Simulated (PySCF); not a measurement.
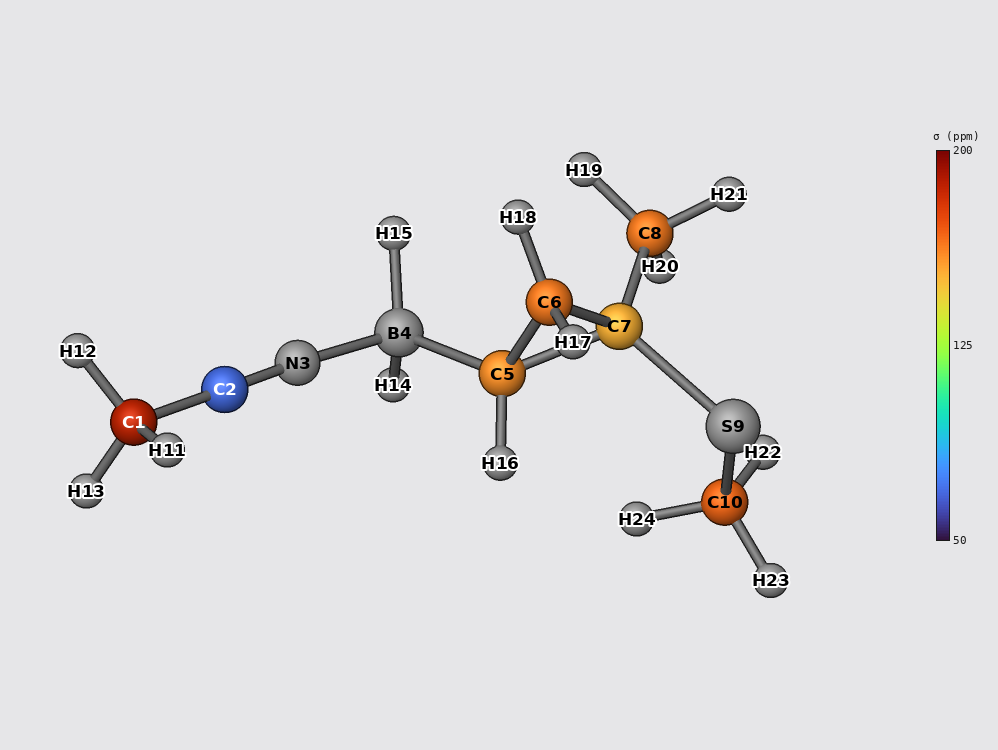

Atoms are coloured by their isotropic NMR shieldings (C only, the others grey). The computed structure is the end point of a GFN2-xTB optimisation. No frequency run is at hand to confirm it as a minimum. Method: GIAO PBE0/pcSseg-1 NMR shielding, non-relativistic, gas phase (PySCF 2.14.0).

Which C atom is the most shielded (lowest chemical shift)?

Answer. C1 (184.8 ppm).

Which C atom is the least shielded (highest chemical shift)?

Answer. C2 (69.4 ppm).

How wide is the range of C shifts?

Answer. 115.4 ppm.

List the isotropic NMR shieldings of the C atoms.

```
atom  σ (ppm)
  C1    184.8
  C2     69.4
  C5    158.5
  C6    163.0
  C7    151.8
  C8    162.7
 C10    167.1
```

The geometry is semi-empirical. Around B such bond lengths and angles can be off by a tenth of an ångström or more and by several degrees, and values that hang on the shape move with them.

Cost: the PBE0/pcSseg-1 NMR shielding run behind this (24 atoms in its input) took 2.8 min on one thread of AMD EPYC, with a peak memory of 1.1 GiB. The host was shared with other jobs, which can slow a run.
